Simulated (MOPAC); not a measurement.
# PM7 run of AgI (SMILES [Ag][I])

Aim: the vertical ionisation energy of AgI at PM7, from 2 runs. 

The calculation is run with MOPAC 23.2.5.

6 further runs of the same task are left out: 6 set aside as unsound or not needed.

### 1 Starting point

The species is AgI (2 atoms), meant as a singlet with charge 0. As SMILES, `[Ag][I]`. Geometry: optimised at PM7.

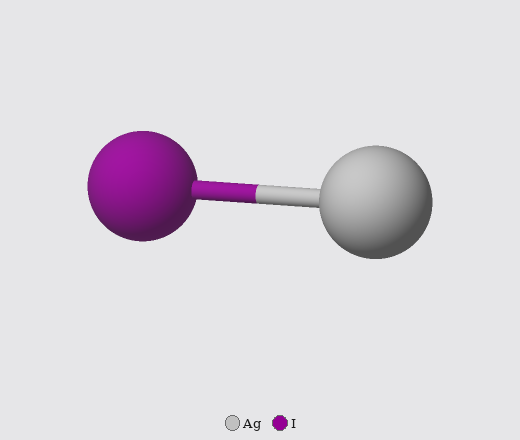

Viewed from a chosen angle; silver light grey, iodine purple.

### 2 Vibrational wavenumbers at PM7

run.mop

```
PM7 FORCE THERMO(200,600,200) AUX(PRECISION=6) THREADS=1
AgI

Ag    -0.012247 +1    -0.018394 +1    -0.018168 +1
I      0.017263 +1     0.008961 +1     2.567372 +1
```

On the command line:

```sh
$ mopac run.mop
```

run.out:

```text
MOPAC v23.2.5
PM7 CALCULATION RESULTS
[...]
           Empirical Formula: Ag I  =     2 atoms
      MOLECULAR POINT GROUP   :   C*v
[...]
 DIPOLE           X         Y         Z       TOTAL
 POINT-CHG.    -4.587     0.000     0.000     4.587
 HYBRID        -1.198    -0.000    -0.000     1.198
 SUM           -5.785    -0.000    -0.000     5.785
          GRADIENT NORM =   0.00402
[...]
          ZERO POINT ENERGY       0.448 KCAL/MOL
[...]
 FREQUENCY           313.13         Ag1 -- I 2        +100.0% (100.0%)    100.0%
[...]
   TEMP. (K)   PARTITION FUNCTION   H.O.F.    ENTHALPY  HEAT CAPACITY ENTROPY
                                   KCAL/MOL   CAL/MOLE    CAL/K/MOL  CAL/K/MOL
 298.00  VIB.     0.1283D+01                   253.2588     1.6483     1.3449
         ROT.     0.4790D+04                   592.1869     1.9872    18.8274
         INT.     0.6145D+04                   845.4456     3.6355    20.1723
         TRA.     0.3478D+28                  1480.4672     4.9680    42.2597
         TOT.                       11.384    2325.9128     8.6035    62.4321
 200.00  VIB.     0.1117D+01                   105.1687     1.3237     0.7466
         ROT.     0.3215D+04                   397.4409     1.9872    18.0350
[...]
           FORCE CONSTANT IN CARTESIAN COORDINATES (Millidynes/A)
    ATOM   CHEMICAL       X               Y               Z
   NUMBER   SYMBOL  FORCE CONSTANT  FORCE CONSTANT  FORCE CONSTANT
      1      Ag        3.368489        0.000926        0.000926
      2       I        3.368489        0.000926        0.000926
[...]
 * JOB ENDED NORMALLY *
[...]
```

It took 0.08 s on 1 thread of Arm Neoverse N1, shared host.

### 3 The doublet cation: a single-point energy at PM7

mol.mop

```
PM7 DISP UHF DOUBLET CHARGE=1 1SCF AUX(PRECISION=6) T=10M THREADS=1
PM7 energy

Ag -0.012247 1 -0.018394 1 -0.018168 1
I 0.017263 1 0.008961 1 2.567372 1
```

On the command line:

```sh
$ mopac mol.mop
```

mol.out (excerpt; [...] marks lines left out):

```text
MOPAC v23.2.5
PM7 CALCULATION RESULTS
[...]
           Empirical Formula: Ag I  =     2 atoms
      MOLECULAR POINT GROUP   :   C*v
[...]
     SCF FIELD WAS ACHIEVED
[...]
                              SUM =        201.73631 KCAL/MOL = FINAL HEAT OF FORMATION
          TOTAL ENERGY            =       -759.83476 EV
          ELECTRONIC ENERGY       =      -1106.93045 EV
          CORE-CORE REPULSION     =        347.09569 EV
          COSMO AREA              =         93.65 SQUARE ANGSTROMS
          COSMO VOLUME            =         78.53 CUBIC ANGSTROMS
          IONIZATION POTENTIAL    =         13.849653 EV
          ALPHA SOMO LUMO (EV)    =        -13.850 -4.434
          BETA  SOMO LUMO (EV)    =        -13.929 -8.098
          NO. OF ALPHA ELECTRONS  =          9
          NO. OF BETA  ELECTRONS  =          8
          MOLECULAR WEIGHT        =        234.7725         POINT GROUP:  C*v
[...]
                             CARTESIAN COORDINATES
   1   Ag       -0.012247000    -0.018394000    -0.018168000
   2    I        0.017263000     0.008961000     2.567372000
           Empirical Formula: Ag I  =     2 atoms
      MOLECULAR POINT GROUP   :   C*v
[...]
              NET ATOMIC CHARGES AND DIPOLE CONTRIBUTIONS
  ATOM NO.   TYPE          CHARGE      No. of ELECS.   s-Pop       p-Pop       d-Pop
    1         Ag           0.485307       10.5147     0.52201     0.01952     9.97316
    2          I           0.514693        6.4853     1.92653     4.55322     0.00556
 DIPOLE           X         Y         Z       TOTAL
 POINT-CHG.    -0.004    -0.003    -0.321     0.321
 HYBRID        -0.012    -0.011    -1.060     1.061
 SUM           -0.016    -0.015    -1.381     1.382
[...]
                    (S**2)  =    0.752571
[...]
 * JOB ENDED NORMALLY *
[...]
```

Run time: 0.04 s. Hardware: 1 thread of Arm Neoverse N1, shared host.

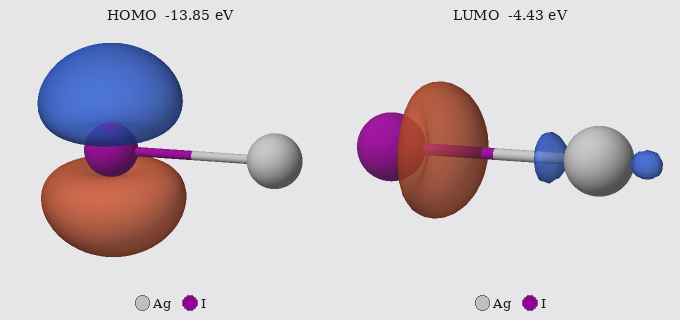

Frontier orbitals of this run (spin up), surfaces at ±0.2 Å^-3/2.

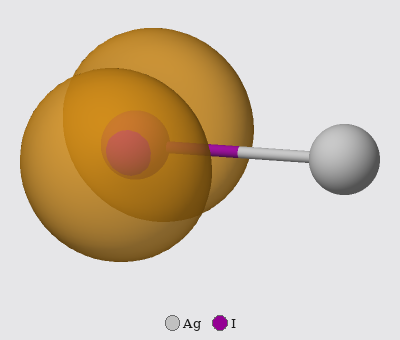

Spin density, surfaces at ±0.03 e/Å³.

### 4 What came out

At PM7:

| quantity | value |
| --- | --- |
| run 2, PM7: heat of formation | 11.4 kcal/mol |
| run 2, PM7: harmonic wavenumber | 313 cm⁻¹ |
| run 2, PM7: zero-point energy | 1.9 kJ/mol |
| doublet cation: total energy | -27.92341 Eh |
| doublet cation: HOMO energy (over α and β) | -13.85 eV |
| doublet cation: LUMO energy (over α and β) | -8.10 eV |
| doublet cation: heat of formation | 201.7 kcal/mol |
| doublet cation: ⟨S²⟩ | 0.753 |
| vertical ionisation energy (to the doublet cation) | 8.254 eV |

**Reading.** Removing an electron at fixed nuclei costs 8.25 eV (796 kJ/mol). The one mode (run 2, PM7) is real, so the shape is a minimum at this level.
